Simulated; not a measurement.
# CH on Ta(110): the two faces of one slab

A Ta(110) slab of 4 atomic planes with 0.25 of a monolayer of CH on its upper face alone (a = 2.867 Å and b = 2.867 Å in the plane at 109.5° for the 1 × 1 cell; the run's own cell, to which the k-points belong, is 2 × 2). Each panel weighs the states by their share in the outer region on that side and the vacuum beyond, unfolded onto the zone of the 1 × 1 surface cell. Calculated with the PBE functional (a plane-wave cutoff of 420 eV and 8 × 8 × 1 k-points). Zero is the Fermi level.

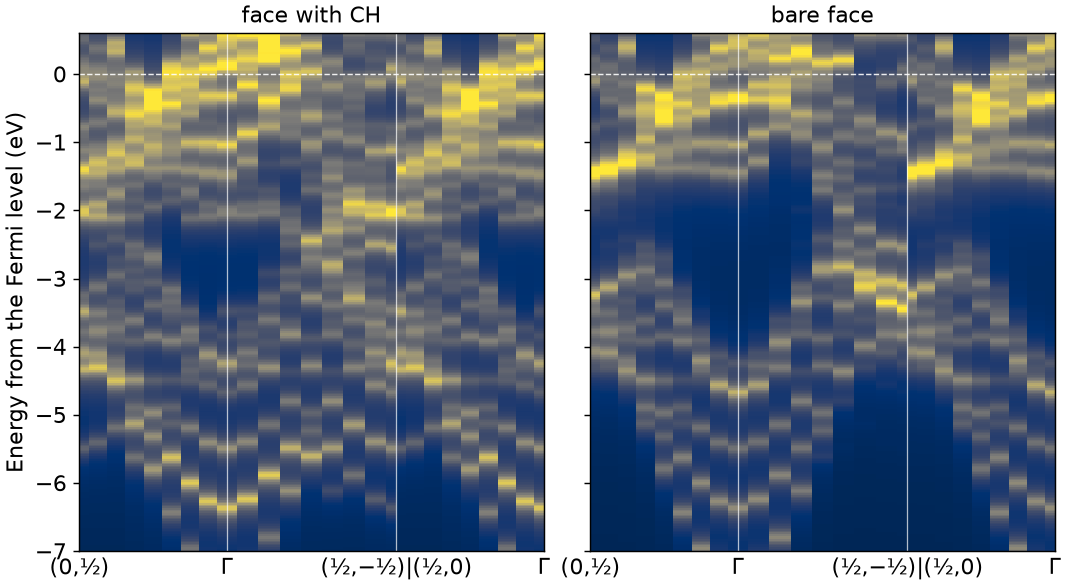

Some levels keep to one side. These, for example, have over 60 % of the weight in the outer layers of one face and under 10 % in those of the other:

| held by | point | energy (eV) | share there (%) | share at the other face (%) |
| --- | --- | --- | --- | --- |
| face with CH | (½,−½) | −5.49 | 94 | 1 |
| face with CH | (0,½) | −2.06 | 84 | 5 |
| face with CH | (½,−½) | −2.06 | 72 | 3 |
| bare face | (0,½) | −1.44 | 89 | 0 |
| bare face | Γ | −0.38 | 80 | 5 |

The region with CH holds one atomic plane of Ta and that of the other face two, so Ta's own bands carry less weight in the former. For comparison, half of the levels shown have more than 24 % of their weight in the outer layers with CH and more than 42 % in those of the other face. In so thin a slab bulk bands appear as separate lines too, which reach both faces. For this picture levels are drawn 160 meV wide (full width at half height); bright means much weight. Labels in brackets are fractions of the surface cell's reciprocal vectors. Each panel has its own colour scale. The run has no spin–orbit coupling, which matters for Ta.

Measured cost: 1.9 min on 8 threads of Arm Neoverse V2, shared host (SCF, states at listed k-points and DOS, PBE, Ta16HC, 18 atoms, k-mesh 8×8×1, cutoff 420 eV).
